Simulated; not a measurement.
**WS2/WSe2 (heterobilayer): the gap up the ladder of methods**

Wanted: a ladder of band gaps for WS2/WSe2 (heterobilayer), from density functionals to G0W0.

Method: density functionals, hybrids and G0W0, plane waves, PAW.

## 1. Starting point

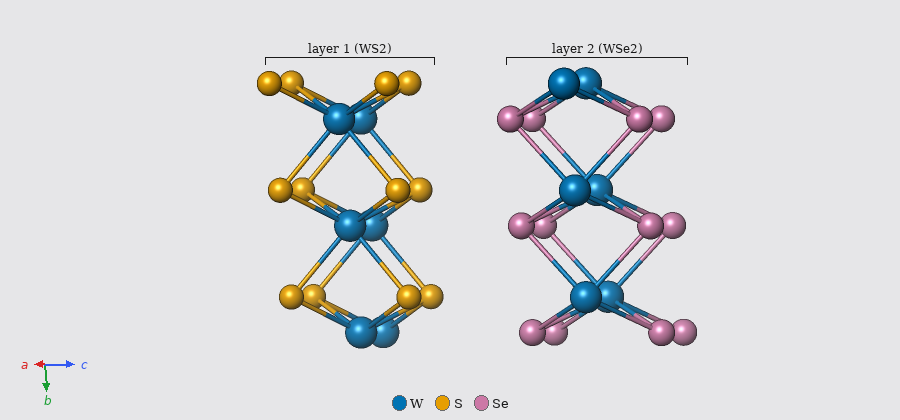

Start, viewed from the side, with the c axis across the page; tungsten blue, sulfur orange, selenium pink. 2×3×1 cells are drawn.

The cell holds 6 atoms: 2 W, 2 S and 2 Se. Cell: a = 3.217 Å, b = 3.217 Å, c = 42.200 Å, α = 90.0°, β = 90.0°, γ = 120.0°. Regions: layer 1 (WS2), 3 atoms (1 W and 2 S); layer 2 (WSe2), 3 atoms (1 W and 2 Se). Vacuum lies along c.

The structure was relaxed with PBE-D3(BJ). At the settings of the band run the largest force is still 0.13 eV/Å. The runs that relaxed it are not among those shown. Spin-orbit coupling is left out unless a step names it. The default PAW set here is soft_1. Its files were made with PBE. The Coulomb interaction is cut off across the vacuum.

## 2. PBE on the 9×9×1 mesh

Levels along a band path and on the mesh show where this functional puts the band edges.

This step: DFT, PBE, plane waves, PAW.

The input, input.yaml:

```yaml
crystal:
  lattice:
    - [3.2170112276, 0.0, 0.0]
    - [-1.6085056138, 2.7860134473, 0.0]
    - [0.0, 0.0, 42.2]
  atoms:
    - { symbol: W, position: [0.3333333333, 0.6666666667, 0.4241978295] }
    - { symbol: S, position: [0.6666666667, 0.3333333333, 0.4610241516] }
    - { symbol: S, position: [0.6666666667, 0.3333333333, 0.3873417109] }
    - { symbol: W, position: [0.6666666667, 0.3333333333, 0.5721357674] }
    - { symbol: Se, position: [0.3333333333, 0.6666666667, 0.6126582891] }
    - { symbol: Se, position: [0.3333333333, 0.6666666667, 0.5316346086] }
  periodic: [true, true, false]
kpoints:
  mp_grid: { grid: [9, 9, 1] }
  band_path:
    path:
      - [0, 0, 0]
      - [0.5, 0, 0]
      - [0.3333333333333, 0.3333333333333, 0]
      - [0, 0, 0]
    npoints: 10
hamiltonian:
  xc: pbe
  pseudopotentials: { kind: paw, paw: { folder: "./paw" } }
scf:
  occupations: { method: fermi_dirac, width: 0.02 }
  n_extra_bands: 6
output:
  eigenvalues: true
  forces: true
  stress: true
  write_density: true
  write_potential: true
  elf: true
  volumetric_format: npy
```

On the command line:

```
$ dft run input.yaml --threads 3 --pin off --max-ram 92160MiB --backend cuda --events-out ev --progress --plain --runs-dir out --devices 1 --max-vram 13GiB
```

Numbers of over 12 decimals in the logs are rounded to 6 here.

The log of the run:

```text
scf.n_extra_bands = 6 over 36 filled bands (N_el = 72.0): the run solves 42 bands
GPUs: using 1 of 1 available (devices: 1).
Engine: dft, x86_64-unknown-linux-gnu
Pseudopotentials: kind: paw
Pseudopotential: W, paw, valence charge 14, recommended cutoff 420 eV (normal), <dir>
Pseudopotential: S, paw, valence charge 6, recommended cutoff 420 eV (normal), <dir>
Pseudopotential: Se, paw, valence charge 16, recommended cutoff 420 eV (normal), <dir>
Functional definition: PBE
  parameter kappa = 0.804
  parameter beta = 0.066725
  exchange = pbe_x(kappa = kappa, mu = beta*pi^2/3)
  correlation = pbe_c(beta = beta)
device memory: the entry about to start is reckoned to put 6.1 GiB on a device that reports 52.6 GiB free (of which the cap on the GPU budget leaves the run 13.0 GiB)
GPU FFT provider: cuFFT
GPU libraries: cuBLAS 13.8.2, cuFFT 12.4.0, cuSOLVER 12.3.4
Crystal: 6 atoms, lattice volume = 378.223 Å³
Basis set: ecut = 420 eV, 7521 PW (Γ), exchange–correlation on 48×48×576 points (8 copies of the dense FFT grid, shifted against one another)
Bands: 42, of which v1, the nominal top of the filled ones, is band 36 counted from 1 (35 counted from 0)
Symmetry: 6 space group operations
Space group: P3m1 (ITA 156), of the structure as read, at distance tolerance 7.2e-5 Å
k-points: 12 of 81 (time reversal used)
Non-local potential: W, projectors of the file, l = 0: 3, l = 1: 2, l = 2: 2, l = 3: 1
Non-local potential: S, projectors of the file, l = 0: 2, l = 1: 2, l = 2: 1
Non-local potential: Se, projectors of the file, l = 0: 2, l = 1: 2, l = 2: 3, l = 3: 1
PAW form: soft (Blöchl's): semilocal exchange-correlation on the pseudo side does not see the compensation charge
PAW one-centre angular grid: W, 590 points (default); XC on 64 Gauss nodes
PAW one-centre angular grid: S, 110 points (default); XC on 64 Gauss nodes
PAW one-centre angular grid: Se, 590 points (default); XC on 64 Gauss nodes
Initial wavefunctions: pseudopotential atomic-orbital guess
GPU buffer pool allocated for 165888 grid points (all kernels)
GPU transforms: local potential and band sums: pruned to the plane-wave sphere, on 24×24×288
Functional: x = pbe(κ = 0.804, μ = 0.219515), c = pbe(β = 0.066725)
SCF iter   1: F=—  HF=-33518.868756 eV  |F-HF|=—  |Δ(HF+E_count)|=         —  Δρ=2.25e-2  dr2=2.67e0  ethr=3.10e-3  ⟨swp⟩=15.3  Hψ=3270  notcnv=0
preconditioner: auto → Resta (q_TF=auto, 2.069 Å⁻¹)  ε∞=2.9  [insulator: Δε(μ)=1.177 eV  Ē_g=8.419 eV  σ=0.020 eV  W_gap=1.00  n_scr=26 (ndim 8)  ℏωp=11.5 eV  f_vac=0.687  D(μ)=0.00/eV (n_scr^D=0)  ε∞_Penn≈2.9  vacuum switching on, ρ_ref=5.1e-3 e/Å³]
SCF iter   2: F=—  HF=-33518.255573 eV  |F-HF|=—  |Δ(HF+E_count)|=   6.13e-1  Δρ=1.09e-2  dr2=6.29e-1  ethr=3.10e-3  ⟨swp⟩=3.4  Hψ=967  notcnv=0  defer=19
SCF iter   3: F=—  HF=-33518.179593 eV  |F-HF|=—  |Δ(HF+E_count)|=   7.60e-2  Δρ=6.05e-3  dr2=2.61e-1  ethr=8.74e-4  ⟨swp⟩=3.9  Hψ=1280  notcnv=0  defer=19
SCF iter   4: F=—  HF=-33518.149442 eV  |F-HF|=—  |Δ(HF+E_count)|=   3.02e-2  Δρ=2.04e-3  dr2=3.11e-2  ethr=3.62e-4  ⟨swp⟩=4.4  Hψ=1110  notcnv=0  defer=19
SCF iter   5: F=—  HF=-33518.149677 eV  |F-HF|=—  |Δ(HF+E_count)|=   2.35e-4  Δρ=1.17e-3  dr2=3.26e-2  ethr=4.32e-5  ⟨swp⟩=5.7  Hψ=1102  notcnv=0  defer=17
SCF iter   6: F=—  HF=-33518.147648 eV  |F-HF|=—  |Δ(HF+E_count)|=   2.03e-3  Δρ=6.55e-4  dr2=6.18e-3  ethr=4.32e-5  ⟨swp⟩=3.5  Hψ=743  notcnv=0  defer=17
SCF iter   7: F=—  HF=-33518.147163 eV  |F-HF|=—  |Δ(HF+E_count)|=   4.85e-4  Δρ=1.96e-4  dr2=3.89e-4  ethr=8.58e-6  ⟨swp⟩=2.8  Hψ=777  notcnv=0  defer=17
SCF iter   8: F=—  HF=-33518.147154 eV  |F-HF|=—  |Δ(HF+E_count)|=   9.29e-6  Δρ=1.22e-4  dr2=2.52e-4  ethr=5.40e-7  ⟨swp⟩=3.2  Hψ=1000  notcnv=0  defer=17
SCF iter   9: F=—  HF=-33518.147148 eV  |F-HF|=—  |Δ(HF+E_count)|=   5.15e-6  Δρ=6.02e-5  dr2=2.44e-5  ethr=3.50e-7  ⟨swp⟩=2.7  Hψ=716  notcnv=0  defer=17
SCF iter  10: F=—  HF=-33518.147519 eV  |F-HF|=—  |Δ(HF+E_count)|=   3.71e-4  Δρ=1.81e-5  dr2=1.58e-6  ethr=3.39e-8  ⟨swp⟩=3.5  Hψ=873  notcnv=0  defer=17
SCF iter  11: F=—  HF=-33518.147520 eV  |F-HF|=—  |Δ(HF+E_count)|=   9.18e-7  Δρ=4.73e-6  dr2=1.66e-7  ethr=2.20e-9  ⟨swp⟩=3.2  Hψ=1082  notcnv=0  defer=17
SCF iter  12: F=-33518.147520 eV  HF=-33518.147520 eV  |F-HF|=2.19e-8  |Δ(HF+E_count)|=   1.08e-7  Δρ=2.30e-6  dr2=4.42e-8  ethr=1.39e-10  ⟨swp⟩=29.3  Hψ=6301  notcnv=0
SCF 1 converged in 12 iterations: F = -33518.147520 eV  dr2 = 4.42e-8
[...]
device memory: the entry about to start is reckoned to put 4.0 GiB on a device that reports 49.1 GiB free (of which the cap on the GPU budget leaves the run 13.0 GiB)
NSCF: frozen V_eff on 31 k-points
WARN: The output density's exchange-correlation potential varies sharply where the density is thin. Do not read a vacuum level from v_tot or v_xc, or from such a field of the output density. On a cell that repeats whose density bears no net charge and no dipole along the vacuum's axis use v_es (v_loc + v_h of the components); under efield.dipole_correction with no amplitude use v_es + v_field, which holds any externa [...]
SCF converged after 12 iterations
Free energy (F): -33518.147520 eV
Harris-Foulkes:  -33518.147520 eV  (|F-HF|=2.19e-8)
Internal energy: -33518.147520 eV  (E = F + TS)
E sigma→0 (E₀):  -33518.147520 eV
Fermi energy:    -4.549324 eV
--- Per-component energies (eV) ---
  E_band       = -2278.251128
  E_kinetic    = 1279.280407
  E_local      = -361739.617344  (includes V_loc(G=0)·N_el)
  E_nonlocal   = -690.163019
  E_hartree    = 180201.035025
  E_xc         = -884.957062
  E_vxc        = -811.127674  (∫ρ·V_xc dr)
  E_paw        = -22632.053569  (= ΣΔE_a)
  E_vpaw       = -718.672193  (= ΣTr[D̂ρ^β])
  E_aug_tail   = -0.000422  (compensation charges beyond the density's cutoff)
  E_ewald      = 170948.328462
  E_smearing   = -0.000000  (= −TS)
  E_closure    = 0.000000  (closes the sum)
  Σ components = -33518.147520   (vs F -33518.147520, Δ=0.00e0)
--- Forces (eV/Å), atoms counted from 1 ---
  atom   1  W      0.00000000     0.00000000    -0.09008427
  atom   2  S      0.00000000    -0.00000000    -0.02311435
  atom   3  S      0.00000000     0.00000000    -0.11300579
  atom   4  W      0.00000000    -0.00000000     0.07473365
  atom   5  Se     0.00000000     0.00000000     0.13216620
  atom   6  Se     0.00000000     0.00000000     0.01930608
  max |Σ_I F_I| component: 1.52e-6 eV/Å
--- 2D stress c σ (N/m, compression-positive) ---
        4.305575      -0.000000       0.000000
        0.000000       4.305575       0.000000
        0.000000       0.000000       0.000000
  P = ½ c Tr σ = 4.3056 N/m
--- Band table (eV; the first three rows and the last of 12) ---
  k-point 0: bands = [... 32 lower, -5.9986, -5.9986, -5.8489, -5.1046, -2.9244, -2.9244, -2.7338, -2.7338, ... 2 higher]
  k-point 1: bands = [... 32 lower, -6.3262, -6.1223, -5.8706, -5.3737, -3.0607, -2.9984, -2.9049, -2.5716, ... 2 higher]
  k-point 2: bands = [... 32 lower, -6.6339, -6.4865, -6.3225, -5.9874, -3.4385, -3.1895, -3.0298, -2.6923, ... 2 higher]
  k-point 11: bands = [... 32 lower, -7.9150, -7.5714, -5.7534, -5.0388, -4.0602, -3.0599, -2.7233, -2.0399, ... 2 higher]
```

Elapsed: 16 s, on 1 × NVIDIA H100 80GB HBM3 (shared by 6 runs) with 3 threads of AMD EPYC 7R13 (Zen 3), shared host; peak memory 1.1 GiB.

Reading the cycles: dr2 is the Hartree energy of the density residual (eV), the measure of convergence; HF is the Harris–Foulkes estimate of the energy, which meets the free energy F at convergence.

This step gave:

* filled bands: 36
* gap: 0.9786 eV
* valence top at: K
* conduction bottom at: K
* least direct gap: 0.9786 eV
* cell height: 42.2 Å
* thickness between outer atoms: 9.508 Å
* ionisation potential (top face): 4.991 eV
* electron affinity (top face): 4.012 eV

Over mesh and path the gap is 0.979 eV, direct, at k = (0.333, 0.333, 0.000). The program's warnings for this run: xc potential rough in thin density.

## 3. PBE+SOC on the 9×9×1 mesh

This run has two-component orbitals with spin-orbit coupling.

This step: DFT, PBE with spin-orbit coupling, plane waves, PAW.

Edit input.yaml of step 2 so:

```diff
@@ -16,14 +16,13 @@
   band_path:
-    path:
-      - [0, 0, 0]
-      - [0.5, 0, 0]
-      - [0.3333333333333, 0.3333333333333, 0]
-      - [0, 0, 0]
-    npoints: 10
+    path: [[0.0, 0.0, 0.0], [0.5, 0.0, 0.0], [0.3333333333, 0.3333333333, 0.0]]
+    npoints: 1
 hamiltonian:
   xc: pbe
-  pseudopotentials: { kind: paw, paw: { folder: "./paw" } }
+  pseudopotentials: { kind: paw_fr, paw: { folder: "./paw" } }
 scf:
   occupations: { method: fermi_dirac, width: 0.02 }
-  n_extra_bands: 6
+  n_extra_bands: 12
+magnetization:
+  noncollinear: true
+  spin_orbit: true
 output:
@@ -32,5 +31 @@
   stress: true
-  write_density: true
-  write_potential: true
-  elf: true
-  volumetric_format: npy
```

The log of the run:

```text
[...]
GPUs: using 1 of 1 available (devices: 1).
[...]
non-collinear run that drives no moment, with spin-orbit: no starting moment large enough to seed its density (crystal.atoms[].spin), no starting occupations that ask for one, no magnetisation constraint and no magnetic field, so the semilocal B_xc is pinned to zero
[...]
GPU FFT provider: cuFFT
GPU libraries: cuBLAS 13.8.2, cuFFT 12.4.0, cuSOLVER 12.3.4
Crystal: 6 atoms, lattice volume = 378.223 Å³
Basis set: ecut = 420 eV, 7521 PW (Γ), exchange–correlation on 48×48×576 points (8 copies of the dense FFT grid, shifted against one another)
Bands: 84, of which v1, the nominal top of the filled ones, is band 72 counted from 1 (71 counted from 0)
Symmetry: 6 space group operations + 6 with time reversal
[...]
k-points: 12 of 81 (time reversal used)
[...]
atom   2  S      0.00000000    -0.00000000    -0.01992789
  atom   3  S      0.00000000     0.00000000    -0.11456820
  atom   4  W      0.00000000    -0.00000000     0.07504176
  atom   5  Se     0.00000000     0.00000000     0.14351536
  atom   6  Se     0.00000000     0.00000000     0.00619833
  max |Σ_I F_I| component: 1.56e-5 eV/Å
--- 2D stress c σ (N/m, compression-positive) ---
        4.281136       0.000000       0.000000
        0.000000       4.281136       0.000000
        0.000000       0.000000       0.000000
  P = ½ c Tr σ = 4.2811 N/m
--- Band table (eV; the first three rows and the last of 12) ---
  k-point 0: bands = [... 68 lower, -5.7393, -5.7393, -5.0557, -5.0557, -2.9934, -2.9934, -2.9476, -2.9476, ... 8 higher]
  k-point 1: bands = [... 68 lower, -5.8299, -5.7818, -5.3529, -5.3047, -3.1966, -3.1542, -2.9555, -2.9242, ... 8 higher]
  k-point 2: bands = [... 68 lower, -6.2971, -6.2894, -5.9250, -5.9225, -3.4989, -3.4845, -3.1797, -3.1665, ... 8 higher]
  k-point 11: bands = [... 68 lower, -5.9567, -5.5303, -5.2306, -4.8205, -4.0848, -4.0603, -3.1798, -3.0678, ... 8 higher]
[key lines of the parts left out:]
SCF converged after 12 iterations
Magnetization: |M| = 0.0000 μB,  M = (+0.0000, +0.0000, +0.0000) μB
Free energy (F): -33567.721243 eV
Fermi energy:    -4.455240 eV
```

The job ended after 22 s (1 × NVIDIA H100 80GB HBM3 (shared by 6 runs) with 3 threads; peak memory 1.2 GiB).

This step gave:

* gap: 0.7357 eV
* valence top at: K
* conduction bottom at: K
* least direct gap: 0.7357 eV
* cell height: 42.2 Å
* thickness between outer atoms: 9.508 Å
* ionisation potential (top face): 4.770 eV
* electron affinity (top face): 4.034 eV

Over mesh and listed points the gap is 0.736 eV, direct, at k = (0.333, 0.333, 0.000). PBE+SOC against PBE: 0.736 − 0.979 = −0.243 eV, with the same mesh, set of files (read in its fully relativistic form for the spin-orbit run) and cutoff, and both edges at the same k points. The spin-orbit run sees mesh and listed points alone, so its gap is an upper bound: the coupling can move an edge off these points, the more so as this crystal has no centre of inversion, and the change over the zone, its sign included where it is small, is not known.

## 4. HSE06 on the 9×9×1 mesh

HSE06 mixes in a quarter of exact exchange at short range.

This step: DFT, HSE06, plane waves, PAW.

Edit input.yaml of step 3 so:

```diff
@@ -19,13 +19,8 @@
 hamiltonian:
-  xc: pbe
-  pseudopotentials: { kind: paw_fr, paw: { folder: "./paw" } }
+  xc: hse06
+  pseudopotentials: { kind: paw, paw: { folder: "./paw" } }
 scf:
-  occupations: { method: fermi_dirac, width: 0.02 }
-  n_extra_bands: 12
-magnetization:
-  noncollinear: true
-  spin_orbit: true
+  occupations: { method: fixed }
+  n_extra_bands: 6
 output:
   eigenvalues: true
-  forces: true
-  stress: true
```

The log of the run:

```text
[...]
GPUs: using 1 of 1 available (devices: 1).
[...]
davidson cushion auto → on  (no smearing: the cushion is to keep the highest requested band from converging to the state above it; pin scf.eigensolver.cushion to override)
[...]
GPU FFT provider: cuFFT
GPU libraries: cuBLAS 13.8.2, cuFFT 12.4.0, cuSOLVER 12.3.4
Crystal: 6 atoms, lattice volume = 378.223 Å³
Basis set: ecut = 420 eV, 7521 PW (Γ)
[...]
k-point 0: bands = [... 32 lower, -6.5014, -6.5014, -6.3112, -5.5024, -2.6315, -2.6315, -2.4739, -2.4739, ... 2 higher]
  k-point 1: bands = [... 32 lower, -6.8690, -6.6773, -6.3505, -5.8032, -2.8182, -2.7187, -2.6667, -2.2410, ... 2 higher]
  k-point 2: bands = [... 32 lower, -7.2737, -7.1118, -6.8627, -6.4888, -3.2522, -2.9795, -2.8066, -2.3878, ... 2 higher]
  k-point 11: bands = [... 32 lower, -8.7486, -8.3182, -6.1690, -5.4107, -4.0245, -2.9093, -2.4426, -1.6718, ... 2 higher]
  the weakly bound empty levels are not read free of the cell's end (exact_exchange)
[key lines of the parts left out:]
Free energy (F): -33524.030573 eV
Fermi energy:    -5.410714 eV
```

Wall time 87 s (1 × NVIDIA H100 80GB HBM3 (shared by 6 runs) with 3 threads); peak memory 2 GiB.

This step gave:

* gap: 1.386 eV
* valence top at: K
* conduction bottom at: K
* least direct gap: 1.386 eV
* ionisation potential (top face): 5.381 eV
* electron affinity (top face): 3.995 eV
* exact-exchange fraction: 0.25

Over mesh and listed points the gap is 1.386 eV, direct, at k = (0.333, 0.333, 0.000). HSE06 against PBE: 1.386 − 0.979 = +0.407 eV, with the same mesh, files and cutoff, and both edges at the same k points. The program's warnings for this run: metallic iterate.

## 5. G0W0@PBE, 9×9×1 mesh, 733 empty bands, screening to 90 eV

G0W0 replaces the xc potential by a self-energy built once from the orbitals of the start. Levels are corrected in the window of bands that the input names, at points of the mesh.

This step: G0W0 on PBE, plane waves, PAW.

Edit input.yaml of step 4 so:

```diff
@@ -15,7 +15,4 @@
   mp_grid: { grid: [9, 9, 1] }
-  band_path:
-    path: [[0.0, 0.0, 0.0], [0.5, 0.0, 0.0], [0.3333333333, 0.3333333333, 0.0]]
-    npoints: 1
 hamiltonian:
-  xc: hse06
+  xc: pbe
   pseudopotentials: { kind: paw, paw: { folder: "./paw" } }
@@ -23,4 +20,8 @@
   occupations: { method: fixed }
-  n_extra_bands: 6
-output:
-  eigenvalues: true
+  convergence: { dr2_threshold: 1.0e-10 }
+gw:
+  n_empty_bands: 733
+  ecut_chi: 90.0
+  qp_bands: [v2, c2]
+  qp_kpoints: band_edges
+  screening: { model: contour_deformation }
```

The log of the run:

```text
GPUs: using 1 of 1 available (devices: 1).
[...]
GPU FFT provider: cuFFT
GPU libraries: cuBLAS 13.8.2, cuFFT 12.4.0, cuSOLVER 12.3.4
Crystal: 6 atoms, lattice volume = 378.223 Å³
Basis set: ecut = 420 eV, 7521 PW (Γ)
Bands: 44, of which v1, the nominal top of the filled ones, is band 36 counted from 1 (35 counted from 0)
Symmetry: 6 space group operations
[...]
k-points: 12 of 81 (time reversal used)
[...]
1    38     -2.9981   -13.7672    -4.0175   -18.2758  0.7418    -2.5010    -2.5070  root
[...]
11    35     -5.7531   -18.7374     0.3966   -18.1539  0.7429    -5.9406    -5.9400  root
    11    36     -5.0387   -18.3548     0.4523   -17.6839  0.7455    -5.2581    -5.2574  root
    11    37     -4.0599   -15.7758    -3.4820   -19.7055  0.7423    -3.6083    -3.6122  root
    11    38     -3.0597   -15.7499    -3.7944   -19.9659  0.7396    -2.6344    -2.6381  root
[key lines of the parts left out:]
SCF converged after 17 iterations
Free energy (F): -33518.147569 eV
Fermi energy:    -5.038652 eV
```

Run time: 2.3 min. Hardware: 1 × NVIDIA H100 80GB HBM3 (shared by 6 runs) with 3 threads; peak memory 3.8 GiB.

Numbers from this step:

```yaml
bands_summed: 769
plane_waves_in_the_screening_matrix: 791
g0w0_gap_over_the_corrected_points: 1.645 eV
k_of_the_valence_top: 0.3333, 0.3333, 0
k_of_the_conduction_bottom: 0.3333, 0.3333, 0
starting_gap_on_the_mesh: 0.9788 eV
z_at_the_valence_top: 0.7455
z_at_the_conduction_bottom: 0.7423
least_direct_g0w0_gap_over_the_corrected_points: 1.645 eV
```

Over 9 of 12 irreducible mesh points the G0W0 gap is 1.645 eV, direct, at k = (0.333, 0.333, 0.000). The PBE gap of this run on the mesh is 0.979 eV. The two states that bound the G0W0 gap lie that far apart at the start, so the correction of the gap is 1.645 − 0.979 = +0.666 eV.

(Part 1 of 2 ends here.)

[Paths, hosts, dates, memory and timing lines, banners, echoed tables and standing remarks are left out of the program output.]

[Logs are printed without paths, hosts, clocks, repeated set-up lines and the standing remarks that a program may print on its own settings, such as how far it seeks lower states.]

[Runs of the session that timed out or met a known fault of the program may be left out.]

[Cells called generated may have been cut or substituted from an entry of the Crystallography Open Database or the Materials Project.]

[Hosts, paths, dates, database ids (printed as entryN), source tags and the programs' standing remarks are cut or masked in the printed files.]
